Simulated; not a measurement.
# W4SN: from a guess to a relaxed structure

Where does this trial cell of W4SN go when cell and atoms are let free?

Program: an electronic-structure code. Level of theory: DFT PBE, scalar-relativistic, plane waves, PAW. These are calculated values, not measurements.

1 further run of the same task is left out (set aside as unsound or not needed). Runs told in other sessions of the task aren't counted.

## (1) The system as given

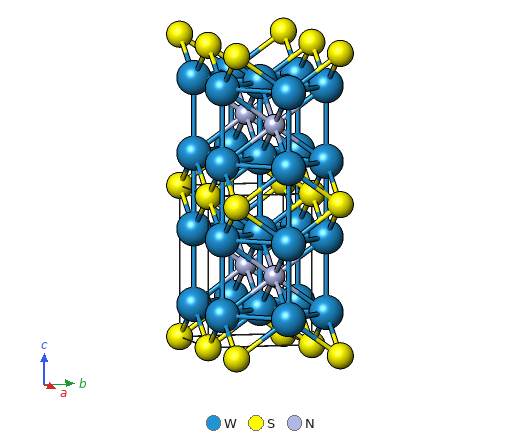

The starting structure, seen slightly off an axis (tungsten blue, sulfur yellow, nitrogen light blue). 2×1×2 cells are drawn. Atoms on the faces are drawn again on the opposite ones.

Structure file:

```cif
data_structure
_symmetry_space_group_name_H-M 'P 1'
_symmetry_Int_Tables_number 1
_cell_length_a 3.9099
_cell_length_b 3.9099
_cell_length_c 5.5294
_cell_angle_alpha 90.000
_cell_angle_beta 90.000
_cell_angle_gamma 90.000
_cell_volume 84.53
loop_
_atom_site_label
_atom_site_type_symbol
_atom_site_fract_x
_atom_site_fract_y
_atom_site_fract_z
_atom_site_occupancy
W1 W 0.50000 0.00000 0.25000 1
W2 W 0.00000 0.50000 0.75000 1
W3 W 0.50000 0.00000 0.75000 1
W4 W 0.00000 0.50000 0.25000 1
S1 S 0.00000 0.00000 0.00000 1
N1 N 0.50000 0.50000 0.50000 1
```

Recipe of the guess: ordered mixture on the anion sites of antifluorite (P4/mmm, No. 123). Its size is a rough estimate.

## (2) The guess as it stands, on a coarse mesh

File input.yaml:

```yaml
crystal:
  lattice:
    - [3.90990223, 0.0, 0.0]
    - [0.0, 3.90990223, 0.0]
    - [0.0, 0.0, 5.52943677]
  atoms:
    - { symbol: W, position: [0.5, 0.0, 0.25] }
    - { symbol: W, position: [0.0, 0.5, 0.75] }
    - { symbol: W, position: [0.5, 0.0, 0.75] }
    - { symbol: W, position: [0.0, 0.5, 0.25] }
    - { symbol: S, position: [0.0, 0.0, 0.0] }
    - { symbol: "N", position: [0.5, 0.5, 0.5] }
basis:
  ecutwfc: 420
kpoints:
  mp_grid: { grid: [4, 4, 4] }
hamiltonian:
  xc: pbe
scf:
  occupations: { method: gaussian, width: 0.1 }
  lower_state_search: "off"
output:
  forces: true
  stress: true
  eigenvalues: true
```

The run is started by

```bash
$ dft run input.yaml --threads 1 --pin off --max-ram 2560MiB --backend cpu --events-out ev --progress --plain --runs-dir out
```

The log of the run, cut to the lines that bear on the results:

```text
[...]
SCF converged after 7 iterations
Free energy (F): -42818.673367 eV
[...]
E sigma→0 (E₀):  -42818.659299 eV
Entropy (-TS):   -0.028137 eV (-4.689 meV/atom)
Fermi energy:    20.068173 eV
[...]
--- Forces (eV/Å), atoms counted from 1 ---
  atom   1  W      0.00000000     0.00000000     1.23415287
  atom   2  W      0.00000000     0.00000000    -1.23415287
  atom   3  W      0.00000000     0.00000000    -1.23415287
  atom   4  W      0.00000000     0.00000000     1.23415287
  atom   5  S      0.00000000     0.00000000     0.00000000
  atom   6  N      0.00000000     0.00000000     0.00000000
[...]
--- Stress (GPa, compression-positive) ---
        6.472151       0.000000       0.000000
        0.000000       6.472151       0.000000
        0.000000       0.000000       8.040593
  P = ⅓ Tr σ = 6.9950 GPa (69.950 kbar)
--- Band table (eV; the first three rows and the last of 18) ---
[...]
```

Wall time 6.9 s (1 thread of Intel Xeon at 2.50GHz (Skylake/Cascade Lake), shared host); peak memory 0.38 GiB.

From the probe: pressure 7.0 GPa, largest force 1.23 eV/Å, gap on this mesh none (metal). A guess like this is first relaxed loosely on the coarse mesh.

(Part 1 of 3 ends here.)
